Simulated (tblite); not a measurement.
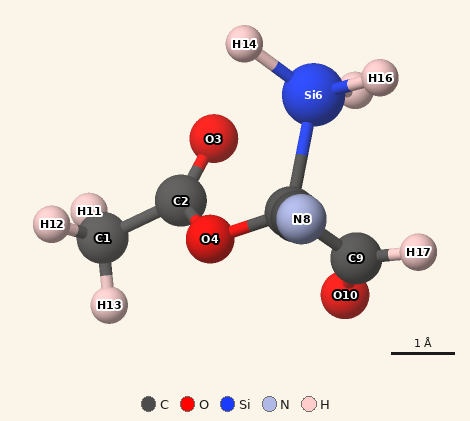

The input geometry (ball-and-stick view, seen at a tilt; atoms are numbered from 1 in the order of the input). Bond lengths as drawn: C–C 1.42 to 1.49 Å, C–H 1.09 to 1.10 Å, C–N 1.14 Å, C–O 1.20 to 1.43 Å, C–Si 2.01 Å and H–Si 1.45 to 1.48 Å.

**Frequency calculation of C$_{5}$H$_{7}$NO$_{3}$Si**

C$_{5}$H$_{7}$NO$_{3}$Si, computed with GFN2-xTB harmonic vibrations, gas phase (tblite 0.8.0).

It belongs to a series of runs on one base structure; here: H on C replaced by OCOCH3.

Input file:
```
{"job": {"kind": "ir", "xc": "GFN2-xTB", "basis": "xTB"}, "charge": 0, "multiplicity": 1}
C      2.734146    -0.317659     0.313375
C      1.290590     0.070521     0.293112
O      0.799786     0.895674     1.044975
O      0.594338    -0.529172    -0.636746
C     -0.818970    -0.324196    -0.567580
Si    -1.259616     1.392900     0.374361
C     -1.376551    -0.280802    -1.877719
N     -1.828471    -0.229297    -2.927674
C     -1.438369    -1.319469     0.335606
O     -0.828786    -1.952014     1.155675
H      3.200243     0.050353     1.222189
H      3.229432     0.119769    -0.552365
H      2.824792    -1.398844     0.245121
H     -0.509184     2.454539    -0.282569
H     -1.456504     1.212533     1.801912
H     -2.627778     1.543554    -0.179045
H     -2.536098    -1.376361     0.227462
```

The first line tells a small driver script what to run in tblite; the rest is the geometry in Å.

Launched with:
```bash
OMP_NUM_THREADS=1 python <driver script> task.json out
```

Output:
```
mode    cm-1     km/mol
  1     -56.8      1.24
  2      45.2      0.35
  3      99.7      3.71
  4     107.4      5.10
  5     128.9      7.18
  6     146.0     24.02
  7     175.5     42.44
  8     258.0     10.08
  9     288.9      3.00
 10     333.9     17.97
 11     356.5      0.84
 12     389.9     30.86
 13     415.8     13.11
 14     510.2     15.63
 15     544.7      6.15
 16     565.9      1.83
 17     579.2     60.30
 18     619.3     87.14
 19     642.8     82.99
 20     681.2     63.41
 21     732.7    188.93
 22     862.2     83.56
 23     906.2    236.78
 24     930.7     18.60
 25     958.7     77.38
 26     987.1     14.49
 27    1009.0     56.74
 28    1016.5     32.25
 29    1100.4     41.50
 30    1175.4     29.67
 31    1285.7    306.63
 32    1351.4     24.15
 33    1366.6     62.32
 34    1427.2     21.58
 35    1429.3     21.89
 36    1671.8    432.62
 37    1748.1    439.65
 38    2124.6    360.72
 39    2329.0    130.41
 40    2378.5    236.59
 41    2387.8    322.88
 42    2793.5     98.04
 43    3019.2      0.45
 44    3046.0      0.96
 45    3070.0      1.34
```

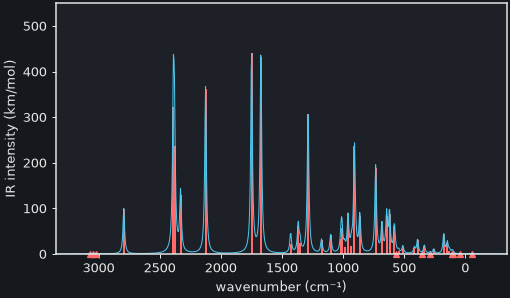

Harmonic infrared spectrum, unscaled: sticks (degenerate modes added up, dark ones marked on the axis) with a Lorentzian envelope of 16 cm⁻¹ full width, scaled to the tallest stick; imaginary modes are drawn at negative wavenumbers. 45 modes from 57i to 3070 cm⁻¹, 1 imaginary beyond 8i (57i cm⁻¹): not a clean minimum; so soft a mode can be a shallow saddle, an incomplete relaxation or noise of the force constants. The strongest line is at 1748 cm⁻¹ (440 km/mol).

Summary:

| quantity | value |
| --- | --- |
| outcome | converged |
| total energy | −845.8459 eV |
| zero-point energy | 68.6150 kcal/mol |
| hardware | 1 CPU thread, shared host |
| wall time | 0.72 s |
| peak memory | 0.18 GiB |

Hardware: one thread of Arm Neoverse V1. The machine was shared with other jobs.
